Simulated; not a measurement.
# Tl6Ir: one candidate of a structure search

Aim: relax a trial structure of Tl6Ir and see where it ends.

Method: DFT PBE, scalar-relativistic, plane waves, PAW.

1 further run of the same task is left out (it didn't finish).

## 1. The system as given

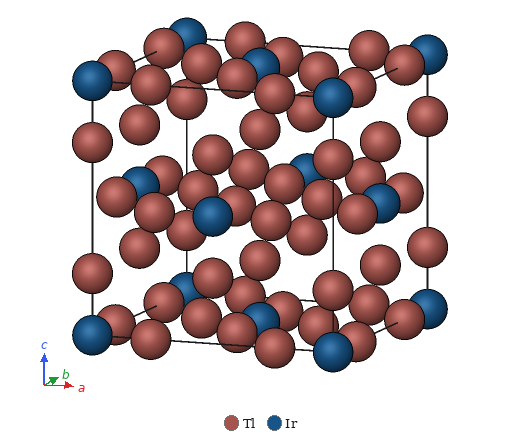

Start, viewed slightly off an axis; thallium brown, iridium blue. Atoms on the faces are drawn again on the opposite ones. The cell drawn here is the conventional one.

Coordinates:

```
Tl Ir
1.0
     0.00000    4.93334    4.93334
     4.93334    0.00000    4.93334
     4.93334    4.93334    0.00000
Tl Ir
6 1
Direct
  0.24252 0.75748 0.75748
  0.75748 0.24252 0.24252
  0.75748 0.24252 0.75748
  0.24252 0.75748 0.24252
  0.75748 0.75748 0.24252
  0.24252 0.24252 0.75748
  0.00000 0.00000 0.00000
```

The cell is invented: random cell by space group and Wyckoff sites (Fm-3m, No. 225). The dimensions are guesses.

## 2. A first look at the guess

Input file input.yaml:

```yaml
crystal:
  lattice:
    - [0.0, 4.93334386, 4.93334386]
    - [4.93334386, 0.0, 4.93334386]
    - [4.93334386, 4.93334386, 0.0]
  atoms:
    - { symbol: Tl, position: [0.24251986, 0.75748014, 0.75748014] }
    - { symbol: Tl, position: [0.75748014, 0.24251986, 0.24251986] }
    - { symbol: Tl, position: [0.75748014, 0.24251986, 0.75748014] }
    - { symbol: Tl, position: [0.24251986, 0.75748014, 0.24251986] }
    - { symbol: Tl, position: [0.75748014, 0.75748014, 0.24251986] }
    - { symbol: Tl, position: [0.24251986, 0.24251986, 0.75748014] }
    - { symbol: Ir, position: [0.0, 0.0, 0.0] }
basis:
  ecutwfc: 420
kpoints:
  mp_grid: { grid: [4, 4, 4] }
hamiltonian:
  xc: pbe
scf:
  occupations: { method: gaussian, width: 0.1 }
  lower_state_search: "off"
output:
  forces: true
  stress: true
  eigenvalues: true
```

Command:

```
dft run input.yaml --threads 1 --pin off --max-ram 2560MiB --backend cpu --events-out ev --progress --plain --runs-dir out
```

The log of the run, cut to the lines that bear on the results:

```text
Warning: RAYON_NUM_THREADS=1 ignored (pool sized by the plan → 1); use --threads N
[...]
Pseudopotentials: kind: paw
Pseudopotential: Tl, paw, valence charge 13, recommended cutoff 420 eV (normal), Tl.paw
Pseudopotential: Ir, paw, valence charge 17, recommended cutoff 420 eV (normal), Ir.paw
Functional definition: PBE
[...]
Crystal: 7 atoms, lattice volume = 240.134 Å³
Basis set: ecut = 420 eV, 4645 PW (Γ), exchange–correlation on 96×96×96 points (8 copies of the dense FFT grid, shifted against one another)
Bands: 57, of which v1, the nominal top of the filled ones, is band 48 counted from 1 (47 counted from 0)
Symmetry: 48 space group operations
Space group: Fm-3m (ITA 225), of the structure as read, at distance tolerance 6.2e-5 Å
[...]
Free energy (F): -80593.757616 eV
[...]
E sigma→0 (E₀):  -80593.736512 eV
Entropy (-TS):   -0.042209 eV (-6.030 meV/atom)
Fermi energy:    8.380188 eV
[...]
--- Forces (eV/Å), atoms counted from 1 ---
  atom   1  Tl    -5.84138113     0.00000000     0.00000000
  atom   2  Tl     5.84138113     0.00000000    -0.00000000
  atom   3  Tl    -0.00000000    -5.84138113    -0.00000000
  atom   4  Tl     0.00000000     5.84138113     0.00000000
  atom   5  Tl    -0.00000000    -0.00000000    -5.84138113
  atom   6  Tl    -0.00000000    -0.00000000     5.84138113
  atom   7  Ir     0.00000000    -0.00000000     0.00000000
[...]
--- Stress (GPa, compression-positive) ---
       15.097395       0.000000      -0.000000
       -0.000000      15.097395       0.000000
        0.000000      -0.000000      15.097395
  P = ⅓ Tr σ = 15.0974 GPa (150.974 kbar)
--- Band table (eV; the first three rows and the last of 8) ---
[...]
```

Run time: 3.8 s. Hardware: 1 thread of Intel Xeon 6975P-C (Granite Rapids), shared host; peak memory 0.53 GiB.

Read-out: pressure 15.1 GPa, largest force 5.84 eV/Å, gap on this mesh none (metal). A cheap, loose relaxation comes first.

(Continued in part 2 of 3.)
